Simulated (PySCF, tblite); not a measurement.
# C₄H₇BrF₂Si: geometry, infrared bands and NMR shifts

What infrared bands and NMR shifts should C₄H₇BrF₂Si (`FC[SiH2][C@@H]1C[C@]1(F)Br`) show?

Programs: tblite 0.8.0 and PySCF 2.14.0, with density-fitted response routines of our own. Each step states its level of theory. These are calculated values for one molecule in the gas phase, unless marked as measured. Atoms are numbered from 0 throughout.

## (1) The molecule as given

15 atoms, charge 0, multiplicity 1; geometry from: force field or distance geometry start.

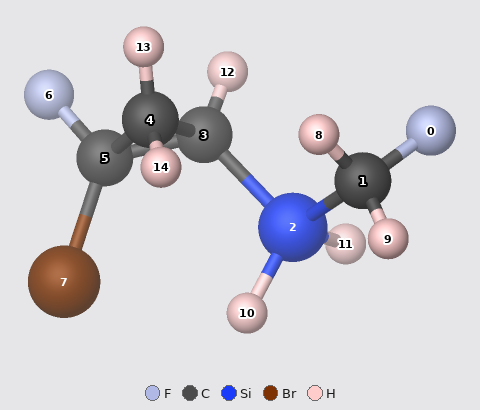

As it starts; fluorine light blue, carbon dark grey, silicon blue, bromine brown, hydrogen pink, atoms numbered.

## (2) Geometry optimisation with GFN2-xTB

The job: settings as JSON, then the geometry in Å.

```
{"job": {"kind": "relax", "xc": "GFN2-xTB", "basis": "xTB"}, "charge": 0, "multiplicity": 1}
F      2.843600    -0.226000    -0.873900
C      2.108300    -0.035800     0.269700
Si     0.617800    -1.157000     0.112500
C     -0.663100    -0.062700    -0.780400
C     -0.919300     1.189600     0.056700
C     -2.005700     0.167800    -0.159500
F     -2.971900     0.600800    -1.059900
Br    -2.555800    -0.779700     1.418100
H      1.744700     1.011700     0.296300
H      2.650700    -0.308400     1.199200
H      0.100200    -1.549200     1.442300
H      0.895600    -2.359300    -0.649800
H     -0.483000     0.148500    -1.835200
H     -0.883200     2.118800    -0.538400
H     -0.483300     1.249000     1.080300
```

Launch:

```console
$ OMP_NUM_THREADS=1 python probes_run.py task.json out
```

The driver reads the jobs from task.json and runs them one after another.

Output:

```text
step      E/eV     max force
  0    -744.22791    2.001
  1    -744.41105    1.030
  2    -744.56073    0.690
  3    -744.60535    0.628
  4    -744.65846    0.419
  5    -744.67554    0.375
  6    -744.69038    0.270
  7    -744.70081    0.251
  8    -744.71143    0.240
  9    -744.72038    0.241
 10    -744.72909    0.204
 11    -744.73651    0.215
 12    -744.74217    0.200
 13    -744.74633    0.166
 14    -744.74988    0.136
 15    -744.75330    0.138
 16    -744.75686    0.159
 17    -744.76030    0.170
 18    -744.76329    0.140
 19    -744.76584    0.129
 20    -744.76827    0.149
 21    -744.77095    0.143
 22    -744.77403    0.172
 23    -744.77715    0.152
 24    -744.77995    0.151
 25    -744.78246    0.165
 26    -744.78481    0.181
 27    -744.78691    0.137
 28    -744.78869    0.102
 29    -744.79022    0.103
 30    -744.79172    0.107
 31    -744.79333    0.137
 32    -744.79505    0.127
 33    -744.79672    0.099
 34    -744.79808    0.088
 35    -744.79907    0.076
 36    -744.79990    0.075
 37    -744.80081    0.092
 38    -744.80196    0.101
 39    -744.80328    0.103
 40    -744.80448    0.094
 41    -744.80542    0.090
 42    -744.80620    0.085
 43    -744.80693    0.075
 44    -744.80756    0.072
 45    -744.80807    0.066
 46    -744.80862    0.062
 47    -744.80947    0.100
 48    -744.81079    0.123
 49    -744.81249    0.138
 50    -744.81423    0.101
 51    -744.81584    0.116
 52    -744.81738    0.107
 53    -744.81889    0.170
 54    -744.82054    0.155
 55    -744.82227    0.091
 56    -744.82330    0.090
 57    -744.82463    0.099
 58    -744.82622    0.135
 59    -744.82781    0.124
 60    -744.82948    0.151
 61    -744.83094    0.176
 62    -744.83359    0.111
 63    -744.83729    0.129
 64    -744.83941    0.119
 65    -744.84219    0.135
 66    -744.84435    0.116
 67    -744.84636    0.143
 68    -744.84790    0.149
 69    -744.84972    0.136
 70    -744.85248    0.122
 71    -744.85342    0.085
 72    -744.85435    0.072
 73    -744.85568    0.088
 74    -744.85726    0.105
 75    -744.85892    0.083
 76    -744.86023    0.092
 77    -744.86121    0.077
 78    -744.86213    0.060
 79    -744.86284    0.056
 80    -744.86334    0.055
 81    -744.86416    0.056
 82    -744.86482    0.068
 83    -744.86539    0.058
 84    -744.86580    0.039
 85    -744.86614    0.035
 86    -744.86643    0.027
 87    -744.86669    0.033
 88    -744.86690    0.029
 89    -744.86705    0.027
 90    -744.86715    0.027
 91    -744.86725    0.024
 92    -744.86740    0.034
 93    -744.86764    0.041
 94    -744.86794    0.049
 95    -744.86823    0.051
 96    -744.86849    0.044
 97    -744.86874    0.035
 98    -744.86901    0.040
 99    -744.86926    0.031
100    -744.86943    0.037
101    -744.86958    0.037
102    -744.86983    0.043
103    -744.87031    0.067
104    -744.87105    0.081
105    -744.87183    0.061
106    -744.87244    0.052
107    -744.87279    0.049
108    -744.87317    0.060
109    -744.87385    0.090
110    -744.87486    0.105
111    -744.87533    0.140
112    -744.87613    0.048
113    -744.87637    0.045
114    -744.87667    0.049
115    -744.87681    0.037
116    -744.87694    0.023
117    -744.87699    0.018
118    -744.87703    0.014
119    -744.87708    0.015
120    -744.87711    0.017
121    -744.87715    0.015
122    -744.87718    0.012
123    -744.87721    0.008
```

Step by step: (not every step is listed)

```tsv
step	energy from step 0 (eV)	largest force (eV/Å)
0	0.0000	2.0014
1	-0.1831	1.0301
2	-0.3328	0.6904
3	-0.3774	0.6281
4	-0.4306	0.4192
5	-0.4476	0.3747
6	-0.4625	0.2702
7	-0.4729	0.2510
8	-0.4835	0.2402
19	-0.5379	0.1287
30	-0.5638	0.1068
41	-0.5775	0.0900
52	-0.5895	0.1067
63	-0.6094	0.1286
74	-0.6294	0.1052
85	-0.6382	0.0350
96	-0.6406	0.0444
107	-0.6449	0.0486
118	-0.6491	0.0142
119	-0.6492	0.0153
120	-0.6492	0.0167
121	-0.6492	0.0146
122	-0.6493	0.0124
123	-0.6493	0.0083
```

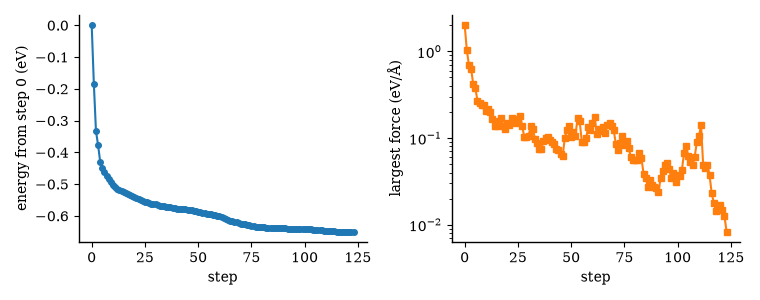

Energy and largest force along the relaxation.

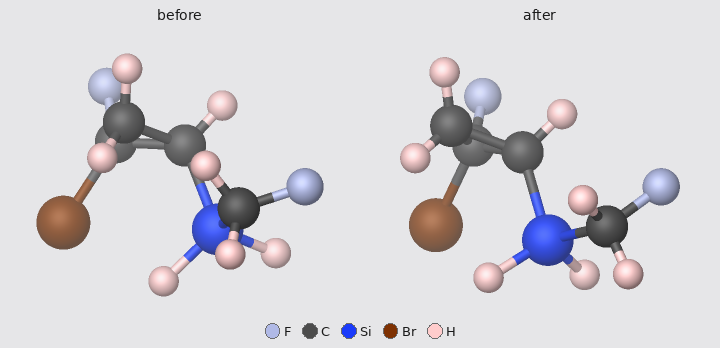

The geometry before (left) and after (right).

Distances of close pairs at the start and the end, largest changes first:

```tsv
bond	before (Å)	after (Å)	change (Å)
C1–Si2	1.872	1.915	+0.044
C5–F6	1.390	1.352	-0.038
C4–H14	1.114	1.080	-0.034
C4–C5	1.507	1.483	-0.024
C4–H13	1.104	1.081	-0.023
C1–H9	1.110	1.091	-0.019
C1–H8	1.109	1.092	-0.017
Si2–C3	1.907	1.891	-0.016
```

The end geometry stands in the next job.

## (3) Vibrational analysis with GFN2-xTB

The job: settings as JSON, then the geometry in Å.

```
{"job": {"kind": "ir", "xc": "GFN2-xTB", "basis": "xTB"}, "charge": 0, "multiplicity": 1}
F      2.636799    -0.372965    -1.262435
C      2.406211    -0.330812     0.098107
Si     0.613503    -0.901039     0.458418
C     -0.501425     0.259816    -0.533332
C     -1.331018     1.322257     0.165376
C     -1.975479     0.118210    -0.412420
F     -2.750054     0.256150    -1.512041
Br    -2.733271    -1.224365     0.748110
H      2.610138     0.695714     0.411177
H      3.145554    -0.987235     0.559110
H      0.376120    -0.740516     1.894496
H      0.433234    -2.274948    -0.008538
H     -0.161565     0.523212    -1.529444
H     -1.499136     2.263297    -0.339255
H     -1.274026     1.401216     1.240757
```

Output:

```text
mode    cm-1     km/mol
  1      35.7      5.31
  2      52.3      3.87
  3      80.5      1.19
  4     120.8      0.21
  5     157.4      1.82
  6     258.5      6.61
  7     280.4     27.51
  8     294.6      1.64
  9     326.1      5.15
 10     442.7      9.90
 11     478.8     10.32
 12     486.0     70.64
 13     599.1     10.03
 14     660.6     62.31
 15     704.4     43.37
 16     722.3     37.74
 17     750.0    232.33
 18     783.8    220.40
 19     843.6     38.98
 20     920.6     19.63
 21     981.8     36.14
 22    1001.9     40.49
 23    1030.1     50.31
 24    1051.7     15.34
 25    1075.6      7.98
 26    1139.9     62.85
 27    1200.7      9.65
 28    1213.0     16.85
 29    1275.0      2.93
 30    1371.3     72.61
 31    1445.1     12.13
 32    1446.3     43.63
 33    2274.3    220.54
 34    2293.9    204.42
 35    2958.9     27.42
 36    2978.0     23.45
 37    3032.0      4.32
 38    3080.1      4.62
 39    3096.1      8.73
```

Which atoms move in the most intense modes:

```tsv
cm⁻¹	km/mol	atoms
486	70.6	H11 22 %, H10 21 %, Si2 18 %, C4 11 %
661	62.3	H11 23 %, C1 22 %, H9 16 %, H10 12 %
750	232.3	H10 45 %, H11 24 %, Si2 16 %
784	220.4	H9 22 %, C1 17 %, Si2 17 %, H11 15 %
1140	62.9	C5 34 %, H12 19 %, C3 14 %, C4 12 %
1371	72.6	C5 33 %, C3 23 %, H14 19 %, H13 19 %
2274	220.5	H10 97 %
2294	204.4	H11 97 %
```

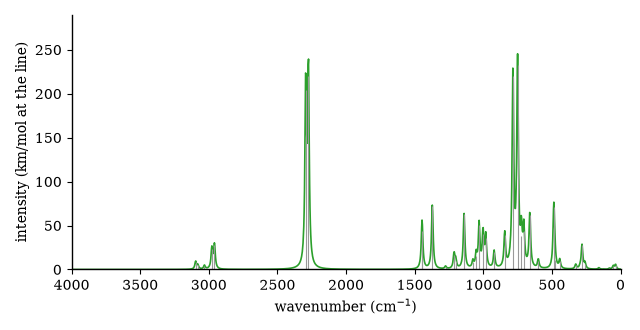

The infrared spectrum from these modes, unscaled. Lines are broadened to a width of 14 cm⁻¹ (Lorentzian).

## (4) Shielding tensors: PBE0/pcSseg-1

Same as in step 3 but for these lines:

```diff
@@ -1,2 +1,2 @@
-{"job": {"kind": "ir", "xc": "GFN2-xTB", "basis": "xTB"}, "charge": 0, "multiplicity": 1}
+{"job": {"kind": "nmr", "xc": "PBE0", "basis": "pcSseg-1"}, "charge": 0, "multiplicity": 1}
 F      2.636799    -0.372965    -1.262435
```

With the program's defaults for keys left out, this is: GIAO PBE0/pcSseg-1 NMR shielding, non-relativistic, gas phase.

Output:

```text
coarse grid: 62368 points
cycle   1  E = -3218.7153810175  dE = -2.062e-01  |g| = 9.494e-01  |ddm| = 3.594e+00
cycle   2  E = -3218.6448295670  dE =  7.055e-02  |g| = 1.026e+00  |ddm| = 1.083e+00
cycle   3  E = -3218.7974826247  dE = -1.527e-01  |g| = 2.179e-01  |ddm| = 7.729e-01
cycle   4  E = -3218.8046050811  dE = -7.122e-03  |g| = 5.346e-02  |ddm| = 1.554e-01
cycle   5  E = -3218.8050248701  dE = -4.198e-04  |g| = 1.490e-02  |ddm| = 5.501e-02
cycle   6  E = -3218.8050790432  dE = -5.417e-05  |g| = 2.882e-03  |ddm| = 1.711e-02
cycle   7  E = -3218.8050803871  dE = -1.344e-06  |g| = 1.135e-03  |ddm| = 2.846e-03
final grid: 130648 points
cycle   8  E = -3218.8050783805  dE =  1.921e-07  |g| = 1.624e-03  |ddm| = 2.456e-03
cycle   9  E = -3218.8050778967  dE =  4.838e-07  |g| = 2.316e-03  |ddm| = 2.811e-03
cycle  10  E = -3218.8050788927  dE = -9.959e-07  |g| = 1.207e-04  |ddm| = 1.548e-03
cycle  11  E = -3218.8050788959  dE = -3.231e-09  |g| = 1.441e-05  |ddm| = 1.309e-04
cycle  12  E = -3218.8050788959  dE = -4.093e-11  |g| = 5.182e-06  |ddm| = 1.723e-05
converged SCF energy = -3218.8050788959

GIAO shielding tensors (ppm)
atom      isotropic    diamagn.    paramagn.     s11        s22        s33       span
  0 F      472.066     473.386      -1.320    414.220    482.375    519.604    105.384
  1 C      109.925     247.135    -137.210     61.730     86.158    181.887    120.157
  2 Si     383.897     878.867    -494.969    349.822    375.711    426.159     76.337
  3 C      173.187     252.090     -78.903    129.797    185.164    204.602     74.806
  4 C      162.453     251.381     -88.928    127.762    161.855    197.743     69.981
  5 C       79.202     246.014    -166.811     42.107     62.959    132.540     90.433
  6 F      313.219     468.730    -155.511    187.392    290.474    461.792    274.400
  7 Br    2008.536    3122.862   -1114.327   1147.180   1945.916   2932.511   1785.332
  8 H       26.693      29.414      -2.721     22.303     26.856     30.921      8.619
  9 H       26.779      27.502      -0.722     22.409     26.766     31.163      8.754
 10 H       28.019      28.925      -0.906     23.929     28.081     32.048      8.119
 11 H       26.981      28.351      -1.370     22.406     26.686     31.852      9.446
 12 H       30.208      31.021      -0.814     23.854     28.230     38.539     14.685
 13 H       29.851      29.525       0.326     25.067     26.231     38.254     13.187
 14 H       30.638      30.282       0.356     25.554     28.949     37.410     11.855
```

Wall time 98 s (1 thread of Intel Xeon at 2.50GHz, shared host); peak memory 0.93 GiB.

The references, computed at this level on geometries of the same kind, shield at (ppm): 1H TMS 31.72, 13C TMS 186.9, 29Si TMS 349.2, 19F CFCl3 170.9, 79Br HBr 2622. Their shielding less the atom's gives the shift. The references are single molecules in the gas phase, so shifts against H2O, NH3, PH3, H3PO4 or CFCl3 are not on the usual liquid scales and can be off by tens of ppm.

```tsv
atoms	environment	σ (ppm)	δ (ppm)	δ scaled to CDCl3
C5	three-membered-ring carbon bearing a halogen	79.2	107.7	88.4
C1	sp3 CH2 bonded to F and Si	109.9	77.0	73.2
C4	three-membered-ring carbon	162.5	24.5	22.0
C3	three-membered-ring carbon	173.2	13.7	11.5
H8	hydrogen on an sp3 CH2 bonded to F and Si	26.69	5.02	4.84
H9	hydrogen on an sp3 CH2 bonded to F and Si	26.78	4.94	4.76
H11	hydrogen on a silicon bonded to 2 C	26.98	4.74	–
H10	hydrogen on a silicon bonded to 2 C	28.02	3.70	–
H13	hydrogen on a three-membered-ring carbon	29.85	1.87	1.86
H12	hydrogen on a three-membered-ring carbon	30.21	1.51	1.53
H14	hydrogen on a three-membered-ring carbon	30.64	1.08	1.12
F6	fluorine on an sp3 carbon	313.2	-142.3	–
F0	fluorine on an sp3 carbon	472.1	-301.1	–
Si2	silicon bonded to 2 C, 2 H	383.9	-34.7	–
Br7	bromine bonded to C	2009	614	–
```

The scaled column applies a straight-line fit of computed shieldings to shifts measured in CDCl3, with any fitted terms for Cl, Br or S neighbours, and one for carbons that bear F (root-mean-square error 0.16 ppm for H, 1.9 ppm for C).

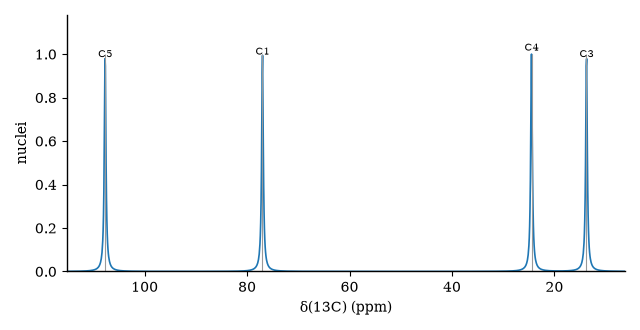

13C lines at the computed shifts, without couplings. Lines are broadened to a width of 0.38 ppm (Lorentzian).

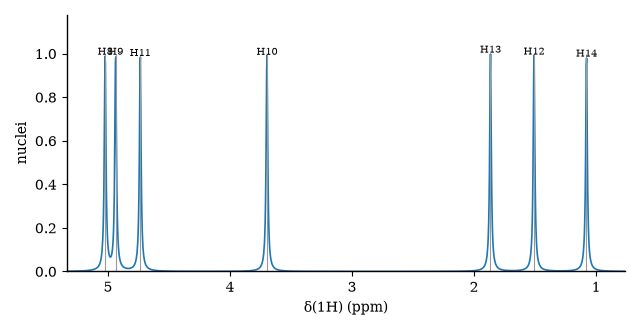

1H lines at the computed shifts, without couplings. Lines are broadened to a width of 0.02 ppm (Lorentzian).

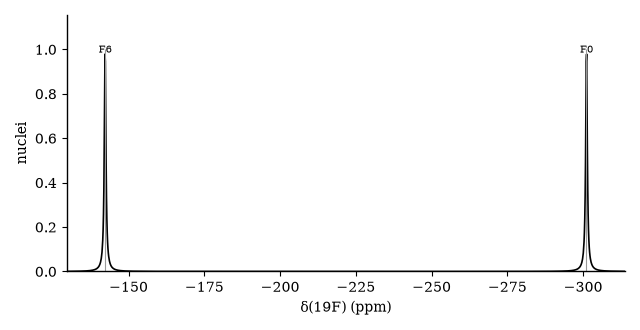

19F lines at the computed shifts, without couplings. Lines are broadened to a width of 0.64 ppm (Lorentzian).

Charges from the same density, by scheme (e):

```tsv
atoms	Mulliken	IAO	Hirshfeld	ESP fit
F0	-0.35	-0.33	-0.13	-0.23
C1	-0.14	-0.24	-0.07	-0.08
Si2	0.68	0.76	0.33	0.38
C3	-0.50	-0.43	-0.14	-0.22
C4	-0.14	-0.30	-0.10	-0.28
C5	0.20	0.25	0.09	0.04
F6	-0.26	-0.28	-0.09	-0.12
Br7	-0.12	-0.02	-0.01	-0.04
```

ESP fit charges:

F0 -0.23; C1 -0.08; Si2 0.38; C3 -0.22; C4 -0.28; C5 0.04; F6 -0.12; Br7 -0.04; H8 0.09; H9 0.11; H10 -0.09; H11 -0.08; H12 0.19; H13 0.18; H14 0.14

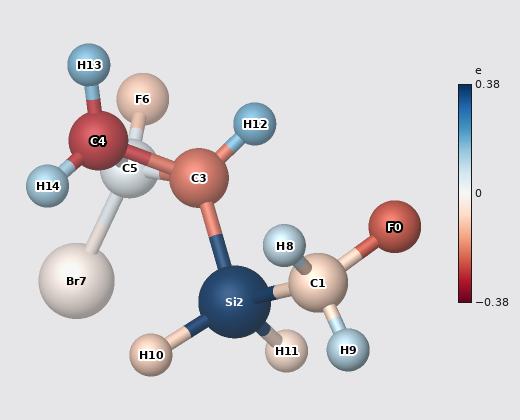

ESP fit charges, as colours on the atoms.

Mayer bond orders: F0–C1 0.84, C1–Si2 0.90, Si2–C3 0.81, C3–C4 0.91, C4–C5 0.93, C5–F6 0.95, C5–Br7 0.99, C5–C3 0.92.

Ring of atoms C3, C4, C5: NICS(0) -37.6, NICS(1) -7.2, NICS(1)zz -16.3 ppm (means of both faces).

In rings of three or four atoms NICS is ruled by the nearby σ bonds, so it says little on aromaticity.

## (5) What came out

```
                                 quantity                                         value
strongest single infrared mode (GFN2-xTB)                          750 cm⁻¹, 232 km/mol
             zero-point energy (GFN2-xTB)                                 61.4 kcal/mol
   13C shifts against TMS (PBE0/pcSseg-1)                   107.7, 77.0, 24.5, 13.7 ppm
    1H shifts against TMS (PBE0/pcSseg-1)  5.02, 4.94, 4.74, 3.70, 1.87, 1.51, 1.08 ppm
 19F shifts against CFCl3 (PBE0/pcSseg-1)                            -142.3, -301.1 ppm
  29Si shifts against TMS (PBE0/pcSseg-1)                                     -34.7 ppm
  79Br shifts against HBr (PBE0/pcSseg-1)                                       614 ppm
```

Over 123 steps the energy fell by 0.649 eV; of the close pairs, C1–Si2 changed most, 1.872 to 1.915 Å. All 39 modes are real, so the xTB geometry is a minimum. The strongest single mode, at 750 cm⁻¹, is carried by H10, H11, Si2. Unscaled tight-binding wavenumbers are off by several per cent, some by more. Its intensities can rank the bands wrongly. C5 stands next to heavy halogen, whose spin-orbit shielding this run leaves out, so the computed shift lies too far downfield, most of all for carbon beside Br or I. C5 (three-membered-ring carbon bearing a halogen) lies farthest downfield among carbon, at 107.7 ppm; pulled downfield by the heteroatom. At PBE0/pcSseg-1: Shielding is most anisotropic at Br7 (span 1785 ppm, paramagnetic term -1114 ppm). Spin-orbit coupling is left out, which matters for shieldings and couplings at and beside the heavy atoms.
